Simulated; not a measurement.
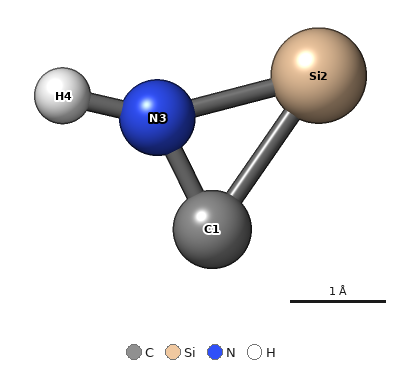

**Figure 1.** The structure as given in the input (ball-and-stick view, seen on its broad side; atoms are numbered from 1 in the order of the input). Bond lengths as drawn: C–N 1.31 Å, C–Si 1.97 Å, H–N 1.03 Å and N–Si 1.76 Å.

## Run report: CHNSi, molecular dynamics (part 1 of 3)

- system: CHNSi
- method: UKS B3LYP-D4/def2-SVP

It belongs to a series of runs on one base structure; here: dynamics from the start. Figures and captions count atoms from 1; the log counts them from 0 in places.

### What the program printed
```
Engine: dft, aarch64-unknown-linux-gnu
Functional definition: B3LYP
  parameter a0 = 0.2
  parameter ax = 0.72
  parameter ac = 0.81
  exchange = (1 - a0 - ax)*slater_x + ax*b88_x + a0*exact_x
  correlation = (1 - ac)*vwn_rpa_c + ac*lyp_c
552 factors; integrals over basis functions are off by at most 4.3e-4 eV
mean field evaluation 1: about -10407.2943 eV, gradient 3.3e1 eV
mean field evaluation 2: about -10378.6983 eV, gradient 7.6e1 eV
mean field evaluation 4: about -10413.1429 eV, gradient 3.0e0 eV
mean field evaluation 8: about -10413.2153 eV, gradient 7.2e-2 eV
mean field evaluation 16: about -10411.9294 eV, gradient 5.4e0 eV
mean field -10413.21532920 eV, -382.6786050171 hartree, gradient 2.5e-5 eV, S^2 0.000000; 1 other end points of the search recorded, 0 dependent functions left out
the calculation of the forces begins
reference -10413.21551303 eV, -382.6786117728 hartree; 14, 14 occupied and 37, 37 virtual orbitals, 552 factors
md step     0: t =     0.00 fs  T =  2000.0 K (target 2000.0 K)  F+E_penalty+E_count = -10413.33758016 eV  E_kin = 0.517040 eV  conserved = -10412.82054016 eV  (35 SCF iters)
these checks for a lower state are left out or cut short: starts, cluster_reference, orbital_swaps, neighbouring_geometries, increment
552 factors; integrals over basis functions are off by at most 4.1e-4 eV
mean field -10413.21318291 eV, -382.6785261425 hartree, gradient 1.9e-5 eV, S^2 0.000000; 0 other end points of the search recorded, 0 dependent functions left out
the calculation of the forces begins
reference -10413.21336670 eV, -382.6785328966 hartree; 14, 14 occupied and 37, 37 virtual orbitals, 552 factors
md step     1: t =     0.25 fs  T =  1991.8 K (target 2000.0 K)  F+E_penalty+E_count = -10413.33546800 eV  E_kin = 0.514920 eV  conserved = -10412.82054811 eV  (31 SCF iters, 3 dispersion substeps)
[... from here on the SCF iterations and repeated set-up lines of each step are left out, up to the last step ...]
md step     2: t =     0.50 fs  T =  1967.2 K (target 2000.0 K)  F+E_penalty+E_count = -10413.32911883 eV  E_kin = 0.508571 eV  conserved = -10412.82054738 eV  (31 SCF iters, 3 dispersion substeps)
md step     3: t =     0.75 fs  T =  1926.6 K (target 2000.0 K)  F+E_penalty+E_count = -10413.31859398 eV  E_kin = 0.498056 eV  conserved = -10412.82053775 eV  (30 SCF iters, 3 dispersion substeps)
md step     4: t =     1.00 fs  T =  1870.6 K (target 2000.0 K)  F+E_penalty+E_count = -10413.30409577 eV  E_kin = 0.483577 eV  conserved = -10412.82051973 eV  (31 SCF iters, 3 dispersion substeps)
md step     5: t =     1.25 fs  T =  1800.5 K (target 2000.0 K)  F+E_penalty+E_count = -10413.28595863 eV  E_kin = 0.465465 eV  conserved = -10412.82049448 eV  (31 SCF iters, 3 dispersion substeps)
md step     6: t =     1.50 fs  T =  1718.1 K (target 2000.0 K)  F+E_penalty+E_count = -10413.26462989 eV  E_kin = 0.444169 eV  conserved = -10412.82046370 eV  (31 SCF iters, 3 dispersion substeps)
md step     7: t =     1.75 fs  T =  1625.5 K (target 2000.0 K)  F+E_penalty+E_count = -10413.24064223 eV  E_kin = 0.420217 eV  conserved = -10412.82042941 eV  (32 SCF iters, 3 dispersion substeps)
md step     8: t =     2.00 fs  T =  1524.8 K (target 2000.0 K)  F+E_penalty+E_count = -10413.21458128 eV  E_kin = 0.394195 eV  conserved = -10412.82039367 eV  (29 SCF iters, 3 dispersion substeps)
md step     9: t =     2.25 fs  T =  1418.5 K (target 2000.0 K)  F+E_penalty+E_count = -10413.18705318 eV  E_kin = 0.366706 eV  conserved = -10412.82035835 eV  (29 SCF iters, 3 dispersion substeps)
md step    10: t =     2.50 fs  T =  1308.8 K (target 2000.0 K)  F+E_penalty+E_count = -10413.15865586 eV  E_kin = 0.338347 eV  conserved = -10412.82032449 eV  (30 SCF iters, 3 dispersion substeps)
md step    11: t =     2.75 fs  T =  1197.9 K (target 2000.0 K)  F+E_penalty+E_count = -10413.12995963 eV  E_kin = 0.309689 eV  conserved = -10412.82029280 eV  (30 SCF iters, 3 dispersion substeps)
md step    12: t =     3.00 fs  T =  1088.0 K (target 2000.0 K)  F+E_penalty+E_count = -10413.10149648 eV  E_kin = 0.281262 eV  conserved = -10412.82026332 eV  (30 SCF iters, 3 dispersion substeps)
md step    13: t =     3.25 fs  T =   980.8 K (target 2000.0 K)  F+E_penalty+E_count = -10413.07375951 eV  E_kin = 0.253560 eV  conserved = -10412.82023580 eV  (30 SCF iters, 3 dispersion substeps)
md step    14: t =     3.50 fs  T =   878.2 K (target 2000.0 K)  F+E_penalty+E_count = -10413.04720809 eV  E_kin = 0.227043 eV  conserved = -10412.82020933 eV  (30 SCF iters, 3 dispersion substeps)
md step    15: t =     3.75 fs  T =   781.9 K (target 2000.0 K)  F+E_penalty+E_count = -10413.02227759 eV  E_kin = 0.202147 eV  conserved = -10412.82018362 eV  (29 SCF iters, 3 dispersion substeps)
md step    16: t =     4.00 fs  T =   693.5 K (target 2000.0 K)  F+E_penalty+E_count = -10412.99938607 eV  E_kin = 0.179290 eV  conserved = -10412.82015855 eV  (29 SCF iters, 3 dispersion substeps)
md step    17: t =     4.25 fs  T =   614.6 K (target 2000.0 K)  F+E_penalty+E_count = -10412.97893693 eV  E_kin = 0.158875 eV  conserved = -10412.82013442 eV  (30 SCF iters, 3 dispersion substeps)
md step    18: t =     4.50 fs  T =   546.5 K (target 2000.0 K)  F+E_penalty+E_count = -10412.96131475 eV  E_kin = 0.141285 eV  conserved = -10412.82011201 eV  (28 SCF iters, 3 dispersion substeps)
md step    19: t =     4.75 fs  T =   490.8 K (target 2000.0 K)  F+E_penalty+E_count = -10412.94687441 eV  E_kin = 0.126875 eV  conserved = -10412.82009238 eV  (28 SCF iters, 3 dispersion substeps)
md step    20: t =     5.00 fs  T =   448.5 K (target 2000.0 K)  F+E_penalty+E_count = -10412.93592496 eV  E_kin = 0.115951 eV  conserved = -10412.82007679 eV  (29 SCF iters, 3 dispersion substeps)
md step    21: t =     5.25 fs  T =   420.7 K (target 2000.0 K)  F+E_penalty+E_count = -10412.92871086 eV  E_kin = 0.108758 eV  conserved = -10412.82006644 eV  (30 SCF iters, 3 dispersion substeps)
md step    22: t =     5.50 fs  T =   407.9 K (target 2000.0 K)  F+E_penalty+E_count = -10412.92539354 eV  E_kin = 0.105456 eV  conserved = -10412.82006230 eV  (30 SCF iters, 3 dispersion substeps)
md step    23: t =     5.75 fs  T =   410.4 K (target 2000.0 K)  F+E_penalty+E_count = -10412.92603605 eV  E_kin = 0.106108 eV  conserved = -10412.82006495 eV  (41 SCF iters, 3 dispersion substeps)
md step    24: t =     6.00 fs  T =   428.1 K (target 2000.0 K)  F+E_penalty+E_count = -10412.93059305 eV  E_kin = 0.110669 eV  conserved = -10412.82007471 eV  (29 SCF iters, 3 dispersion substeps)
md step    25: t =     6.25 fs  T =   460.2 K (target 2000.0 K)  F+E_penalty+E_count = -10412.93890650 eV  E_kin = 0.118981 eV  conserved = -10412.82009129 eV  (29 SCF iters, 3 dispersion substeps)
md step    26: t =     6.50 fs  T =   505.9 K (target 2000.0 K)  F+E_penalty+E_count = -10412.95070840 eV  E_kin = 0.130778 eV  conserved = -10412.82011411 eV  (29 SCF iters, 3 dispersion substeps)
md step    27: t =     6.75 fs  T =   563.6 K (target 2000.0 K)  F+E_penalty+E_count = -10412.96562899 eV  E_kin = 0.145692 eV  conserved = -10412.82014224 eV  (28 SCF iters, 3 dispersion substeps)
md step    28: t =     7.00 fs  T =   631.5 K (target 2000.0 K)  F+E_penalty+E_count = -10412.98320974 eV  E_kin = 0.163265 eV  conserved = -10412.82017451 eV  (28 SCF iters, 3 dispersion substeps)
md step    29: t =     7.25 fs  T =   707.8 K (target 2000.0 K)  F+E_penalty+E_count = -10413.00292000 eV  E_kin = 0.182970 eV  conserved = -10412.82021003 eV  (29 SCF iters, 3 dispersion substeps)
md step    30: t =     7.50 fs  T =   790.0 K (target 2000.0 K)  F+E_penalty+E_count = -10413.02417437 eV  E_kin = 0.204221 eV  conserved = -10412.82024742 eV  (31 SCF iters, 3 dispersion substeps)
md step    31: t =     7.75 fs  T =   875.8 K (target 2000.0 K)  F+E_penalty+E_count = -10413.04635210 eV  E_kin = 0.226401 eV  conserved = -10412.82028553 eV  (31 SCF iters, 3 dispersion substeps)
md step    32: t =     8.00 fs  T =   962.7 K (target 2000.0 K)  F+E_penalty+E_count = -10413.06881563 eV  E_kin = 0.248873 eV  conserved = -10412.82032313 eV  (30 SCF iters, 3 dispersion substeps)
md step    33: t =     8.25 fs  T =  1048.3 K (target 2000.0 K)  F+E_penalty+E_count = -10413.09092917 eV  E_kin = 0.271002 eV  conserved = -10412.82035937 eV  (30 SCF iters, 3 dispersion substeps)
md step    34: t =     8.50 fs  T =  1130.2 K (target 2000.0 K)  F+E_penalty+E_count = -10413.11207573 eV  E_kin = 0.292173 eV  conserved = -10412.82039312 eV  (30 SCF iters, 3 dispersion substeps)
md step    35: t =     8.75 fs  T =  1206.1 K (target 2000.0 K)  F+E_penalty+E_count = -10413.13167485 eV  E_kin = 0.311806 eV  conserved = -10412.82042343 eV  (31 SCF iters, 3 dispersion substeps)
md step    36: t =     9.00 fs  T =  1274.1 K (target 2000.0 K)  F+E_penalty+E_count = -10413.14919953 eV  E_kin = 0.329374 eV  conserved = -10412.82044919 eV  (31 SCF iters, 3 dispersion substeps)
md step    37: t =     9.25 fs  T =  1332.3 K (target 2000.0 K)  F+E_penalty+E_count = -10413.16419377 eV  E_kin = 0.344423 eV  conserved = -10412.82046943 eV  (31 SCF iters, 3 dispersion substeps)
md step    38: t =     9.50 fs  T =  1379.3 K (target 2000.0 K)  F+E_penalty+E_count = -10413.17628948 eV  E_kin = 0.356584 eV  conserved = -10412.82048305 eV  (33 SCF iters, 3 dispersion substeps)
md step    39: t =     9.75 fs  T =  1414.2 K (target 2000.0 K)  F+E_penalty+E_count = -10413.18522283 eV  E_kin = 0.365594 eV  conserved = -10412.82048924 eV  (32 SCF iters, 3 dispersion substeps)
md step    40: t =    10.00 fs  T =  1436.3 K (target 2000.0 K)  F+E_penalty+E_count = -10413.19084806 eV  E_kin = 0.371307 eV  conserved = -10412.82048745 eV  (32 SCF iters, 3 dispersion substeps)
md step    41: t =    10.25 fs  T =  1445.6 K (target 2000.0 K)  F+E_penalty+E_count = -10413.19314728 eV  E_kin = 0.373704 eV  conserved = -10412.82047757 eV  (35 SCF iters, 3 dispersion substeps)
md step    42: t =    10.50 fs  T =  1442.4 K (target 2016.0 K)  F+E_penalty+E_count = -10413.19223375 eV  E_kin = 0.372898 eV  conserved = -10412.82046006 eV  (31 SCF iters, 3 dispersion substeps)
md step    43: t =    10.75 fs  T =  1427.8 K (target 2048.0 K)  F+E_penalty+E_count = -10413.18834560 eV  E_kin = 0.369124 eV  conserved = -10412.82043579 eV  (31 SCF iters, 3 dispersion substeps)
md step    44: t =    11.00 fs  T =  1403.1 K (target 2080.0 K)  F+E_penalty+E_count = -10413.18182956 eV  E_kin = 0.362728 eV  conserved = -10412.82040647 eV  (31 SCF iters, 3 dispersion substeps)
md step    45: t =    11.25 fs  T =  1369.9 K (target 2112.0 K)  F+E_penalty+E_count = -10413.17311360 eV  E_kin = 0.354135 eV  conserved = -10412.82037441 eV  (31 SCF iters, 3 dispersion substeps)
md step    46: t =    11.50 fs  T =  1329.9 K (target 2144.0 K)  F+E_penalty+E_count = -10413.16267021 eV  E_kin = 0.343813 eV  conserved = -10412.82034233 eV  (31 SCF iters, 3 dispersion substeps)
md step    47: t =    11.75 fs  T =  1285.1 K (target 2176.0 K)  F+E_penalty+E_count = -10413.15097384 eV  E_kin = 0.332234 eV  conserved = -10412.82031298 eV  (32 SCF iters, 3 dispersion substeps)
md step    48: t =    12.00 fs  T =  1237.2 K (target 2208.0 K)  F+E_penalty+E_count = -10413.13845791 eV  E_kin = 0.319830 eV  conserved = -10412.82028862 eV  (29 SCF iters, 3 dispersion substeps)
md step    49: t =    12.25 fs  T =  1187.3 K (target 2240.0 K)  F+E_penalty+E_count = -10413.12547794 eV  E_kin = 0.306952 eV  conserved = -10412.82027107 eV  (30 SCF iters, 3 dispersion substeps)
md step    50: t =    12.50 fs  T =  1136.7 K (target 2272.0 K)  F+E_penalty+E_count = -10413.11228551 eV  E_kin = 0.293854 eV  conserved = -10412.82026090 eV  (44 SCF iters, 3 dispersion substeps)
md step    51: t =    12.75 fs  T =  1085.7 K (target 2304.0 K)  F+E_penalty+E_count = -10413.09901874 eV  E_kin = 0.280672 eV  conserved = -10412.82025763 eV  (31 SCF iters, 3 dispersion substeps)
md step    52: t =    13.00 fs  T =  1034.5 K (target 2336.0 K)  F+E_penalty+E_count = -10413.08570930 eV  E_kin = 0.267440 eV  conserved = -10412.82025981 eV  (31 SCF iters, 3 dispersion substeps)
md step    53: t =    13.25 fs  T =   982.9 K (target 2368.0 K)  F+E_penalty+E_count = -10413.07230475 eV  E_kin = 0.254108 eV  conserved = -10412.82026531 eV  (32 SCF iters, 3 dispersion substeps)
md step    54: t =    13.50 fs  T =   930.6 K (target 2400.0 K)  F+E_penalty+E_count = -10413.05870156 eV  E_kin = 0.240574 eV  conserved = -10412.82027170 eV  (29 SCF iters, 3 dispersion substeps)
md step    55: t =    13.75 fs  T =   877.0 K (target 2432.0 K)  F+E_penalty+E_count = -10413.04478286 eV  E_kin = 0.226724 eV  conserved = -10412.82027666 eV  (32 SCF iters, 3 dispersion substeps)
md step    56: t =    14.00 fs  T =   821.9 K (target 2464.0 K)  F+E_penalty+E_count = -10413.03045469 eV  E_kin = 0.212465 eV  conserved = -10412.82027835 eV  (32 SCF iters, 3 dispersion substeps)
md step    57: t =    14.25 fs  T =   765.0 K (target 2496.0 K)  F+E_penalty+E_count = -10413.01567543 eV  E_kin = 0.197756 eV  conserved = -10412.82027554 eV  (31 SCF iters, 3 dispersion substeps)
md step    58: t =    14.50 fs  T =   706.4 K (target 2528.0 K)  F+E_penalty+E_count = -10413.00047525 eV  E_kin = 0.182628 eV  conserved = -10412.82026775 eV  (31 SCF iters, 3 dispersion substeps)
md step    59: t =    14.75 fs  T =   646.7 K (target 2560.0 K)  F+E_penalty+E_count = -10412.98496414 eV  E_kin = 0.167190 eV  conserved = -10412.82025520 eV  (31 SCF iters, 3 dispersion substeps)
md step    60: t =    15.00 fs  T =   586.5 K (target 2592.0 K)  F+E_penalty+E_count = -10412.96932924 eV  E_kin = 0.151629 eV  conserved = -10412.82023863 eV  (33 SCF iters, 3 dispersion substeps)
md step    61: t =    15.25 fs  T =   526.8 K (target 2624.0 K)  F+E_penalty+E_count = -10412.95382347 eV  E_kin = 0.136196 eV  conserved = -10412.82021916 eV  (31 SCF iters, 3 dispersion substeps)
md step    62: t =    15.50 fs  T =   468.8 K (target 2656.0 K)  F+E_penalty+E_count = -10412.93874793 eV  E_kin = 0.121190 eV  conserved = -10412.82019813 eV  (31 SCF iters, 3 dispersion substeps)
md step    63: t =    15.75 fs  T =   413.7 K (target 2688.0 K)  F+E_penalty+E_count = -10412.92443107 eV  E_kin = 0.106938 eV  conserved = -10412.82017688 eV  (34 SCF iters, 3 dispersion substeps)
md step    64: t =    16.00 fs  T =   362.7 K (target 2720.0 K)  F+E_penalty+E_count = -10412.91120679 eV  E_kin = 0.093774 eV  conserved = -10412.82015672 eV  (31 SCF iters, 3 dispersion substeps)
md step    65: t =    16.25 fs  T =   317.2 K (target 2752.0 K)  F+E_penalty+E_count = -10412.89939379 eV  E_kin = 0.082015 eV  conserved = -10412.82013875 eV  (31 SCF iters, 3 dispersion substeps)
md step    66: t =    16.50 fs  T =   278.3 K (target 2784.0 K)  F+E_penalty+E_count = -10412.88927719 eV  E_kin = 0.071946 eV  conserved = -10412.82012389 eV  (31 SCF iters, 3 dispersion substeps)
md step    67: t =    16.75 fs  T =   246.8 K (target 2816.0 K)  F+E_penalty+E_count = -10412.88109352 eV  E_kin = 0.063803 eV  conserved = -10412.82011283 eV  (31 SCF iters, 3 dispersion substeps)
md step    68: t =    17.00 fs  T =   223.4 K (target 2848.0 K)  F+E_penalty+E_count = -10412.87501952 eV  E_kin = 0.057763 eV  conserved = -10412.82010597 eV  (32 SCF iters, 3 dispersion substeps)
md step    69: t =    17.25 fs  T =   208.6 K (target 2880.0 K)  F+E_penalty+E_count = -10412.87116486 eV  E_kin = 0.053936 eV  conserved = -10412.82010351 eV  (32 SCF iters, 3 dispersion substeps)
md step    70: t =    17.50 fs  T =   202.5 K (target 2912.0 K)  F+E_penalty+E_count = -10412.86956886 eV  E_kin = 0.052363 eV  conserved = -10412.82010540 eV  (31 SCF iters, 3 dispersion substeps)
md step    71: t =    17.75 fs  T =   205.1 K (target 2944.0 K)  F+E_penalty+E_count = -10412.87020127 eV  E_kin = 0.053015 eV  conserved = -10412.82011134 eV  (31 SCF iters, 3 dispersion substeps)
md step    72: t =    18.00 fs  T =   215.8 K (target 2976.0 K)  F+E_penalty+E_count = -10412.87296692 eV  E_kin = 0.055798 eV  conserved = -10412.82012082 eV  (31 SCF iters, 3 dispersion substeps)
md step    73: t =    18.25 fs  T =   234.3 K (target 3008.0 K)  F+E_penalty+E_count = -10412.87771429 eV  E_kin = 0.060562 eV  conserved = -10412.82013308 eV  (37 SCF iters, 3 dispersion substeps)
md step    74: t =    18.50 fs  T =   259.6 K (target 3040.0 K)  F+E_penalty+E_count = -10412.88424766 eV  E_kin = 0.067114 eV  conserved = -10412.82014717 eV  (30 SCF iters, 3 dispersion substeps)
md step    75: t =    18.75 fs  T =   291.0 K (target 3072.0 K)  F+E_penalty+E_count = -10412.89234280 eV  E_kin = 0.075232 eV  conserved = -10412.82016195 eV  (33 SCF iters, 3 dispersion substeps)
md step    76: t =    19.00 fs  T =   327.6 K (target 3104.0 K)  F+E_penalty+E_count = -10412.90176524 eV  E_kin = 0.084683 eV  conserved = -10412.82017617 eV  (35 SCF iters, 3 dispersion substeps)
md step    77: t =    19.25 fs  T =   368.4 K (target 3136.0 K)  F+E_penalty+E_count = -10412.91229042 eV  E_kin = 0.095246 eV  conserved = -10412.82018855 eV  (33 SCF iters, 3 dispersion substeps)
md step    78: t =    19.50 fs  T =   412.8 K (target 3168.0 K)  F+E_penalty+E_count = -10412.92372404 eV  E_kin = 0.106726 eV  conserved = -10412.82019790 eV  (45 SCF iters, 3 dispersion substeps)
md step    79: t =    19.75 fs  T =   460.2 K (target 3200.0 K)  F+E_penalty+E_count = -10412.93592077 eV  E_kin = 0.118982 eV  conserved = -10412.82020328 eV  (32 SCF iters, 3 dispersion substeps)
md step    80: t =    20.00 fs  T =   510.3 K (target 3232.0 K)  F+E_penalty+E_count = -10412.94879879 eV  E_kin = 0.131933 eV  conserved = -10412.82020420 eV  (33 SCF iters, 3 dispersion substeps)
md step    81: t =    20.25 fs  T =   563.1 K (target 3264.0 K)  F+E_penalty+E_count = -10412.96234773 eV  E_kin = 0.145568 eV  conserved = -10412.82020067 eV  (32 SCF iters, 3 dispersion substeps)
md step    82: t =    20.50 fs  T =   618.7 K (target 3296.0 K)  F+E_penalty+E_count = -10412.97662763 eV  E_kin = 0.159947 eV  conserved = -10412.82019341 eV  (33 SCF iters, 3 dispersion substeps)
md step    83: t =    20.75 fs  T =   677.7 K (target 3328.0 K)  F+E_penalty+E_count = -10412.99175747 eV  E_kin = 0.175190 eV  conserved = -10412.82018380 eV  (35 SCF iters, 3 dispersion substeps)
md step    84: t =    21.00 fs  T =   740.6 K (target 3360.0 K)  F+E_penalty+E_count = -10413.00789318 eV  E_kin = 0.191450 eV  conserved = -10412.82017381 eV  (33 SCF iters, 3 dispersion substeps)
md step    85: t =    21.25 fs  T =   808.0 K (target 3392.0 K)  F+E_penalty+E_count = -10413.02519665 eV  E_kin = 0.208889 eV  conserved = -10412.82016575 eV  (31 SCF iters, 3 dispersion substeps)
md step    86: t =    21.50 fs  T =   880.5 K (target 3424.0 K)  F+E_penalty+E_count = -10413.04379950 eV  E_kin = 0.227636 eV  conserved = -10412.82016200 eV  (32 SCF iters, 3 dispersion substeps)
md step    87: t =    21.75 fs  T =   958.4 K (target 3456.0 K)  F+E_penalty+E_count = -10413.06376641 eV  E_kin = 0.247756 eV  conserved = -10412.82016454 eV  (32 SCF iters, 3 dispersion substeps)
md step    88: t =    22.00 fs  T =  1041.4 K (target 3488.0 K)  F+E_penalty+E_count = -10413.08506406 eV  E_kin = 0.269216 eV  conserved = -10412.82017471 eV  (31 SCF iters, 3 dispersion substeps)
md step    89: t =    22.25 fs  T =  1129.0 K (target 3520.0 K)  F+E_penalty+E_count = -10413.10754066 eV  E_kin = 0.291863 eV  conserved = -10412.82019293 eV  (33 SCF iters, 3 dispersion substeps)
md step    90: t =    22.50 fs  T =  1220.1 K (target 3552.0 K)  F+E_penalty+E_count = -10413.13091997 eV  E_kin = 0.315424 eV  conserved = -10412.82021858 eV  (32 SCF iters, 3 dispersion substeps)
md step    91: t =    22.75 fs  T =  1313.3 K (target 3584.0 K)  F+E_penalty+E_count = -10413.15481060 eV  E_kin = 0.339509 eV  conserved = -10412.82025019 eV  (31 SCF iters, 3 dispersion substeps)
md step    92: t =    23.00 fs  T =  1406.6 K (target 3616.0 K)  F+E_penalty+E_count = -10413.17872916 eV  E_kin = 0.363638 eV  conserved = -10412.82028567 eV  (32 SCF iters, 3 dispersion substeps)
```

Run time: the B3LYP-D4/def2-SVP dynamics run behind this (4 atoms in its input) took 3.8 min of wall time on one thread of Arm Neoverse V2. Launch command: `dft run input.yaml --threads 1 --pin off --max-ram 2048MiB --backend cpu --events-out ev --progress --plain --runs-dir out`. The host was shared, and the program was a development build.
